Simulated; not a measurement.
Si₂H₇Cl: molecular dynamics (part 1 of 3)

System: Si₂H₇Cl.
Method: RHF/def2-SVP.

It belongs to a series of runs on one base structure; here: dynamics from the highest image of the converged band.

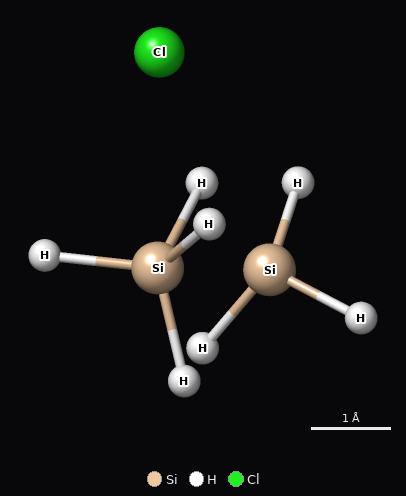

Figure 1. The input geometry (ball-and-stick view, seen at a tilt).

Input file:
```yaml
crystal:
  periodic: [false, false, false]
  atoms:
    - { symbol: Si, position_ang: [-0.163415, 0.044425, 0.036972] }
    - { symbol: Si, position_ang: [-0.055078, 0.001539, 2.650394] }
    - { symbol: H, position_ang: [-1.14646, -0.115509, 3.624089] }
    - { symbol: H, position_ang: [0.871386, -1.144089, 2.690077] }
    - { symbol: H, position_ang: [0.65412, 1.290526, 2.739174] }
    - { symbol: H, position_ang: [1.301475, 0.170522, 0.260971] }
    - { symbol: H, position_ang: [-0.658864, 1.286226, -0.554031] }
    - { symbol: H, position_ang: [-0.4336, -1.240946, -0.604696] }
    - { symbol: Cl, position_ang: [-2.913957, -0.216672, 0.837951] }
    - { symbol: H, position_ang: [-1.214206, -0.07602, 1.372498] }
basis:
  gaussian: { orbitals: def2-SVP }
hamiltonian:
  xc: hf
md:
  timestep: 0.5
  n_steps: 200
  ensemble: nve
  temperature: 100.0
  initial_velocities: maxwell_boltzmann
  seed: 7273
```

Hardware: 1 thread of Arm Neoverse V1, 24 GiB of memory available, shared host.

Launch command:
```bash
dft run input.yaml --threads 1 --pin off --max-ram 2048MiB --backend cpu --events-out ev --progress --plain --runs-dir out
```

Output:
```
Engine: dft, aarch64-unknown-linux-gnu
Functional definition: HF
  exchange = exact_x
  correlation = 0
905 factors; integrals over basis functions are off by at most 6.3e-4 eV
mean field evaluation 1: about -28325.0762 eV, gradient 2.2e1 eV
mean field evaluation 2: about -28325.0777 eV, gradient 2.2e1 eV
mean field evaluation 4: about -28327.1942 eV, gradient 2.2e0 eV
mean field evaluation 8: about -28327.2210 eV, gradient 4.4e-4 eV
mean field -28327.22102103 eV, -1041.0061716428 hartree, gradient 1.2e-5 eV, S^2 0.000000; 0 other end points of the search recorded, 0 dependent functions left out
the calculation of the forces begins
reference -28327.22102103 eV, -1041.0061716428 hartree; 26, 26 occupied and 63, 63 virtual orbitals, 905 factors
md step     0: t =     0.00 fs  T =   100.0 K  F+E_penalty+E_count = -28327.22102103 eV  E_kin = 0.103408 eV  conserved = -28327.11761303 eV  (27 SCF iters)
these checks for a lower state are left out or cut short: starts, cluster_reference, orbital_swaps, neighbouring_geometries, increment
905 factors; integrals over basis functions are off by at most 6.3e-4 eV
mean field evaluation 16: about -28327.2198 eV, gradient 1.1e-4 eV
mean field -28327.21975166 eV, -1041.0061249944 hartree, gradient 2.6e-5 eV, S^2 0.000000; 0 other end points of the search recorded, 0 dependent functions left out
the calculation of the forces begins
reference -28327.21975166 eV, -1041.0061249944 hartree; 26, 26 occupied and 63, 63 virtual orbitals, 905 factors
md step     1: t =     0.50 fs  T =    98.8 K  F+E_penalty+E_count = -28327.21975166 eV  E_kin = 0.102150 eV  conserved = -28327.11760168 eV  (25 SCF iters)
[... from here on the SCF iterations and repeated set-up lines of each step are left out, up to the last step ...]
md step     2: t =     1.00 fs  T =    95.3 K  F+E_penalty+E_count = -28327.21613347 eV  E_kin = 0.098568 eV  conserved = -28327.11756585 eV  (25 SCF iters)
md step     3: t =     1.50 fs  T =    90.2 K  F+E_penalty+E_count = -28327.21074084 eV  E_kin = 0.093228 eV  conserved = -28327.11751266 eV  (25 SCF iters)
md step     4: t =     2.00 fs  T =    84.1 K  F+E_penalty+E_count = -28327.20442143 eV  E_kin = 0.086969 eV  conserved = -28327.11745252 eV  (25 SCF iters)
md step     5: t =     2.50 fs  T =    78.1 K  F+E_penalty+E_count = -28327.19813178 eV  E_kin = 0.080735 eV  conserved = -28327.11739685 eV  (25 SCF iters)
md step     6: t =     3.00 fs  T =    72.9 K  F+E_penalty+E_count = -28327.19275645 eV  E_kin = 0.075400 eV  conserved = -28327.11735605 eV  (25 SCF iters)
md step     7: t =     3.50 fs  T =    69.2 K  F+E_penalty+E_count = -28327.18894486 eV  E_kin = 0.071608 eV  conserved = -28327.11733721 eV  (25 SCF iters)
md step     8: t =     4.00 fs  T =    67.4 K  F+E_penalty+E_count = -28327.18699862 eV  E_kin = 0.069656 eV  conserved = -28327.11734286 eV  (25 SCF iters)
md step     9: t =     4.50 fs  T =    67.2 K  F+E_penalty+E_count = -28327.18683007 eV  E_kin = 0.069459 eV  conserved = -28327.11737078 eV  (25 SCF iters)
md step    10: t =     5.00 fs  T =    68.3 K  F+E_penalty+E_count = -28327.18799724 eV  E_kin = 0.070583 eV  conserved = -28327.11741449 eV  (25 SCF iters)
md step    11: t =     5.50 fs  T =    70.0 K  F+E_penalty+E_count = -28327.18980636 eV  E_kin = 0.072342 eV  conserved = -28327.11746476 eV  (25 SCF iters)
md step    12: t =     6.00 fs  T =    71.5 K  F+E_penalty+E_count = -28327.19145895 eV  E_kin = 0.073948 eV  conserved = -28327.11751116 eV  (25 SCF iters)
md step    13: t =     6.50 fs  T =    72.2 K  F+E_penalty+E_count = -28327.19221540 eV  E_kin = 0.074671 eV  conserved = -28327.11754440 eV  (25 SCF iters)
md step    14: t =     7.00 fs  T =    71.5 K  F+E_penalty+E_count = -28327.19154371 eV  E_kin = 0.073986 eV  conserved = -28327.11755775 eV  (25 SCF iters)
md step    15: t =     7.50 fs  T =    69.3 K  F+E_penalty+E_count = -28327.18922781 eV  E_kin = 0.071680 eV  conserved = -28327.11754808 eV  (25 SCF iters)
md step    16: t =     8.00 fs  T =    65.7 K  F+E_penalty+E_count = -28327.18541618 eV  E_kin = 0.067899 eV  conserved = -28327.11751677 eV  (25 SCF iters)
md step    17: t =     8.50 fs  T =    61.0 K  F+E_penalty+E_count = -28327.18059991 eV  E_kin = 0.063130 eV  conserved = -28327.11746951 eV  (25 SCF iters)
md step    18: t =     9.00 fs  T =    56.2 K  F+E_penalty+E_count = -28327.17552145 eV  E_kin = 0.058106 eV  conserved = -28327.11741577 eV  (25 SCF iters)
md step    19: t =     9.50 fs  T =    51.9 K  F+E_penalty+E_count = -28327.17102700 eV  E_kin = 0.053661 eV  conserved = -28327.11736639 eV  (25 SCF iters)
md step    20: t =    10.00 fs  T =    48.9 K  F+E_penalty+E_count = -28327.16789200 eV  E_kin = 0.050560 eV  conserved = -28327.11733214 eV  (26 SCF iters)
md step    21: t =    10.50 fs  T =    47.7 K  F+E_penalty+E_count = -28327.16665356 eV  E_kin = 0.049333 eV  conserved = -28327.11732067 eV  (27 SCF iters)
md step    22: t =    11.00 fs  T =    48.5 K  F+E_penalty+E_count = -28327.16749115 eV  E_kin = 0.050156 eV  conserved = -28327.11733467 eV  (26 SCF iters)
md step    23: t =    11.50 fs  T =    51.1 K  F+E_penalty+E_count = -28327.17018454 eV  E_kin = 0.052813 eV  conserved = -28327.11737111 eV  (26 SCF iters)
md step    24: t =    12.00 fs  T =    54.9 K  F+E_penalty+E_count = -28327.17416185 eV  E_kin = 0.056740 eV  conserved = -28327.11742191 eV  (26 SCF iters)
md step    25: t =    12.50 fs  T =    59.1 K  F+E_penalty+E_count = -28327.17862649 eV  E_kin = 0.061151 eV  conserved = -28327.11747579 eV  (25 SCF iters)
md step    26: t =    13.00 fs  T =    63.1 K  F+E_penalty+E_count = -28327.18273363 eV  E_kin = 0.065213 eV  conserved = -28327.11752102 eV  (25 SCF iters)
md step    27: t =    13.50 fs  T =    66.0 K  F+E_penalty+E_count = -28327.18577421 eV  E_kin = 0.068226 eV  conserved = -28327.11754796 eV  (25 SCF iters)
md step    28: t =    14.00 fs  T =    67.5 K  F+E_penalty+E_count = -28327.18732638 eV  E_kin = 0.069775 eV  conserved = -28327.11755108 eV  (25 SCF iters)
md step    29: t =    14.50 fs  T =    67.5 K  F+E_penalty+E_count = -28327.18734329 eV  E_kin = 0.069813 eV  conserved = -28327.11752999 eV  (25 SCF iters)
md step    30: t =    15.00 fs  T =    66.4 K  F+E_penalty+E_count = -28327.18616147 eV  E_kin = 0.068672 eV  conserved = -28327.11748908 eV  (25 SCF iters)
md step    31: t =    15.50 fs  T =    64.8 K  F+E_penalty+E_count = -28327.18443186 eV  E_kin = 0.066995 eV  conserved = -28327.11743646 eV  (25 SCF iters)
md step    32: t =    16.00 fs  T =    63.4 K  F+E_penalty+E_count = -28327.18298974 eV  E_kin = 0.065607 eV  conserved = -28327.11738266 eV  (26 SCF iters)
md step    33: t =    16.50 fs  T =    63.2 K  F+E_penalty+E_count = -28327.18268962 eV  E_kin = 0.065352 eV  conserved = -28327.11733811 eV  (26 SCF iters)
md step    34: t =    17.00 fs  T =    64.7 K  F+E_penalty+E_count = -28327.18424000 eV  E_kin = 0.066929 eV  conserved = -28327.11731136 eV  (26 SCF iters)
md step    35: t =    17.50 fs  T =    68.4 K  F+E_penalty+E_count = -28327.18806980 eV  E_kin = 0.070763 eV  conserved = -28327.11730700 eV  (26 SCF iters)
md step    36: t =    18.00 fs  T =    74.4 K  F+E_penalty+E_count = -28327.19425465 eV  E_kin = 0.076929 eV  conserved = -28327.11732523 eV  (26 SCF iters)
md step    37: t =    18.50 fs  T =    82.3 K  F+E_penalty+E_count = -28327.20251578 eV  E_kin = 0.085154 eV  conserved = -28327.11736161 eV  (26 SCF iters)
md step    38: t =    19.00 fs  T =    91.8 K  F+E_penalty+E_count = -28327.21229120 eV  E_kin = 0.094883 eV  conserved = -28327.11740807 eV  (26 SCF iters)
md step    39: t =    19.50 fs  T =   101.9 K  F+E_penalty+E_count = -28327.22286282 eV  E_kin = 0.105408 eV  conserved = -28327.11745494 eV  (26 SCF iters)
md step    40: t =    20.00 fs  T =   112.2 K  F+E_penalty+E_count = -28327.23351158 eV  E_kin = 0.116019 eV  conserved = -28327.11749263 eV  (26 SCF iters)
md step    41: t =    20.50 fs  T =   122.0 K  F+E_penalty+E_count = -28327.24366944 eV  E_kin = 0.126155 eV  conserved = -28327.11751409 eV  (26 SCF iters)
md step    42: t =    21.00 fs  T =   131.1 K  F+E_penalty+E_count = -28327.25303500 eV  E_kin = 0.135519 eV  conserved = -28327.11751582 eV  (25 SCF iters)
md step    43: t =    21.50 fs  T =   139.4 K  F+E_penalty+E_count = -28327.26162924 eV  E_kin = 0.144130 eV  conserved = -28327.11749912 eV  (27 SCF iters)
md step    44: t =    22.00 fs  T =   147.3 K  F+E_penalty+E_count = -28327.26977471 eV  E_kin = 0.152304 eV  conserved = -28327.11747025 eV  (25 SCF iters)
md step    45: t =    22.50 fs  T =   155.3 K  F+E_penalty+E_count = -28327.27799655 eV  E_kin = 0.160557 eV  conserved = -28327.11743956 eV  (25 SCF iters)
md step    46: t =    23.00 fs  T =   163.9 K  F+E_penalty+E_count = -28327.28685995 eV  E_kin = 0.169440 eV  conserved = -28327.11741946 eV  (25 SCF iters)
md step    47: t =    23.50 fs  T =   173.4 K  F+E_penalty+E_count = -28327.29677649 eV  E_kin = 0.179355 eV  conserved = -28327.11742115 eV  (25 SCF iters)
md step    48: t =    24.00 fs  T =   184.1 K  F+E_penalty+E_count = -28327.30782740 eV  E_kin = 0.190376 eV  conserved = -28327.11745141 eV  (25 SCF iters)
md step    49: t =    24.50 fs  T =   195.5 K  F+E_penalty+E_count = -28327.31965692 eV  E_kin = 0.202147 eV  conserved = -28327.11750959 eV  (25 SCF iters)
md step    50: t =    25.00 fs  T =   206.8 K  F+E_penalty+E_count = -28327.33148103 eV  E_kin = 0.213895 eV  conserved = -28327.11758635 eV  (25 SCF iters)
md step    51: t =    25.50 fs  T =   217.2 K  F+E_penalty+E_count = -28327.34223070 eV  E_kin = 0.224566 eV  conserved = -28327.11766420 eV  (25 SCF iters)
md step    52: t =    26.00 fs  T =   225.4 K  F+E_penalty+E_count = -28327.35081240 eV  E_kin = 0.233090 eV  conserved = -28327.11772225 eV  (25 SCF iters)
md step    53: t =    26.50 fs  T =   230.8 K  F+E_penalty+E_count = -28327.35642369 eV  E_kin = 0.238681 eV  conserved = -28327.11774268 eV  (25 SCF iters)
md step    54: t =    27.00 fs  T =   233.2 K  F+E_penalty+E_count = -28327.35882913 eV  E_kin = 0.241114 eV  conserved = -28327.11771542 eV  (25 SCF iters)
md step    55: t =    27.50 fs  T =   232.9 K  F+E_penalty+E_count = -28327.35850643 eV  E_kin = 0.240862 eV  conserved = -28327.11764423 eV  (25 SCF iters)
md step    56: t =    28.00 fs  T =   231.2 K  F+E_penalty+E_count = -28327.35659259 eV  E_kin = 0.239047 eV  conserved = -28327.11754532 eV  (25 SCF iters)
md step    57: t =    28.50 fs  T =   229.4 K  F+E_penalty+E_count = -28327.35463601 eV  E_kin = 0.237192 eV  conserved = -28327.11744356 eV  (25 SCF iters)
md step    58: t =    29.00 fs  T =   229.1 K  F+E_penalty+E_count = -28327.35422485 eV  E_kin = 0.236862 eV  conserved = -28327.11736310 eV  (25 SCF iters)
md step    59: t =    29.50 fs  T =   231.4 K  F+E_penalty+E_count = -28327.35662046 eV  E_kin = 0.239301 eV  conserved = -28327.11731994 eV  (25 SCF iters)
md step    60: t =    30.00 fs  T =   237.1 K  F+E_penalty+E_count = -28327.36251490 eV  E_kin = 0.245198 eV  conserved = -28327.11731737 eV  (25 SCF iters)
md step    61: t =    30.50 fs  T =   246.2 K  F+E_penalty+E_count = -28327.37197678 eV  E_kin = 0.254630 eV  conserved = -28327.11734721 eV  (24 SCF iters)
md step    62: t =    31.00 fs  T =   258.4 K  F+E_penalty+E_count = -28327.38456690 eV  E_kin = 0.267171 eV  conserved = -28327.11739587 eV  (25 SCF iters)
md step    63: t =    31.50 fs  T =   272.8 K  F+E_penalty+E_count = -28327.39954091 eV  E_kin = 0.282090 eV  conserved = -28327.11745080 eV  (25 SCF iters)
md step    64: t =    32.00 fs  T =   288.7 K  F+E_penalty+E_count = -28327.41604496 eV  E_kin = 0.298541 eV  conserved = -28327.11750393 eV  (25 SCF iters)
md step    65: t =    32.50 fs  T =   305.3 K  F+E_penalty+E_count = -28327.43324528 eV  E_kin = 0.315693 eV  conserved = -28327.11755255 eV  (28 SCF iters)
md step    66: t =    33.00 fs  T =   321.8 K  F+E_penalty+E_count = -28327.45038199 eV  E_kin = 0.332786 eV  conserved = -28327.11759607 eV  (25 SCF iters)
md step    67: t =    33.50 fs  T =   337.6 K  F+E_penalty+E_count = -28327.46678275 eV  E_kin = 0.349149 eV  conserved = -28327.11763409 eV  (26 SCF iters)
md step    68: t =    34.00 fs  T =   352.2 K  F+E_penalty+E_count = -28327.48187614 eV  E_kin = 0.364213 eV  conserved = -28327.11766331 eV  (26 SCF iters)
md step    69: t =    34.50 fs  T =   365.1 K  F+E_penalty+E_count = -28327.49523693 eV  E_kin = 0.377558 eV  conserved = -28327.11767918 eV  (26 SCF iters)
md step    70: t =    35.00 fs  T =   376.2 K  F+E_penalty+E_count = -28327.50665489 eV  E_kin = 0.388979 eV  conserved = -28327.11767607 eV  (26 SCF iters)
md step    71: t =    35.50 fs  T =   385.4 K  F+E_penalty+E_count = -28327.51620622 eV  E_kin = 0.398554 eV  conserved = -28327.11765229 eV  (26 SCF iters)
md step    72: t =    36.00 fs  T =   393.3 K  F+E_penalty+E_count = -28327.52428075 eV  E_kin = 0.406671 eV  conserved = -28327.11760942 eV  (26 SCF iters)
md step    73: t =    36.50 fs  T =   400.3 K  F+E_penalty+E_count = -28327.53154582 eV  E_kin = 0.413991 eV  conserved = -28327.11755445 eV  (26 SCF iters)
md step    74: t =    37.00 fs  T =   407.5 K  F+E_penalty+E_count = -28327.53883543 eV  E_kin = 0.421338 eV  conserved = -28327.11749780 eV  (26 SCF iters)
md step    75: t =    37.50 fs  T =   415.4 K  F+E_penalty+E_count = -28327.54698912 eV  E_kin = 0.429538 eV  conserved = -28327.11745072 eV  (26 SCF iters)
md step    76: t =    38.00 fs  T =   424.8 K  F+E_penalty+E_count = -28327.55668040 eV  E_kin = 0.439258 eV  conserved = -28327.11742237 eV  (26 SCF iters)
md step    77: t =    38.50 fs  T =   436.0 K  F+E_penalty+E_count = -28327.56828048 eV  E_kin = 0.450863 eV  conserved = -28327.11741718 eV  (26 SCF iters)
md step    78: t =    39.00 fs  T =   449.1 K  F+E_penalty+E_count = -28327.58179351 eV  E_kin = 0.464360 eV  conserved = -28327.11743382 eV  (26 SCF iters)
md step    79: t =    39.50 fs  T =   463.6 K  F+E_penalty+E_count = -28327.59687942 eV  E_kin = 0.479413 eV  conserved = -28327.11746663 eV  (25 SCF iters)
md step    80: t =    40.00 fs  T =   479.1 K  F+E_penalty+E_count = -28327.61295194 eV  E_kin = 0.495446 eV  conserved = -28327.11750588 eV  (25 SCF iters)
md step    81: t =    40.50 fs  T =   494.9 K  F+E_penalty+E_count = -28327.62932890 eV  E_kin = 0.511787 eV  conserved = -28327.11754146 eV  (25 SCF iters)
md step    82: t =    41.00 fs  T =   510.4 K  F+E_penalty+E_count = -28327.64539268 eV  E_kin = 0.527828 eV  conserved = -28327.11756506 eV  (26 SCF iters)
md step    83: t =    41.50 fs  T =   525.3 K  F+E_penalty+E_count = -28327.66072528 eV  E_kin = 0.543154 eV  conserved = -28327.11757137 eV  (26 SCF iters)
md step    84: t =    42.00 fs  T =   539.3 K  F+E_penalty+E_count = -28327.67519271 eV  E_kin = 0.557633 eV  conserved = -28327.11755924 eV  (26 SCF iters)
md step    85: t =    42.50 fs  T =   552.6 K  F+E_penalty+E_count = -28327.68896399 eV  E_kin = 0.571433 eV  conserved = -28327.11753117 eV  (26 SCF iters)
md step    86: t =    43.00 fs  T =   565.7 K  F+E_penalty+E_count = -28327.70246806 eV  E_kin = 0.584975 eV  conserved = -28327.11749305 eV  (26 SCF iters)
md step    87: t =    43.50 fs  T =   579.1 K  F+E_penalty+E_count = -28327.71629946 eV  E_kin = 0.598847 eV  conserved = -28327.11745238 eV  (27 SCF iters)
md step    88: t =    44.00 fs  T =   593.5 K  F+E_penalty+E_count = -28327.73109610 eV  E_kin = 0.613678 eV  conserved = -28327.11741789 eV  (26 SCF iters)
md step    89: t =    44.50 fs  T =   609.2 K  F+E_penalty+E_count = -28327.74740844 eV  E_kin = 0.630012 eV  conserved = -28327.11739597 eV  (26 SCF iters)
md step    90: t =    45.00 fs  T =   626.8 K  F+E_penalty+E_count = -28327.76558957 eV  E_kin = 0.648198 eV  conserved = -28327.11739133 eV  (26 SCF iters)
```

Run time: the run behind this (10 atoms in its input) took 5 min (wall time) on one thread of Arm Neoverse V1. The machine was shared with other jobs. The program was a development build.
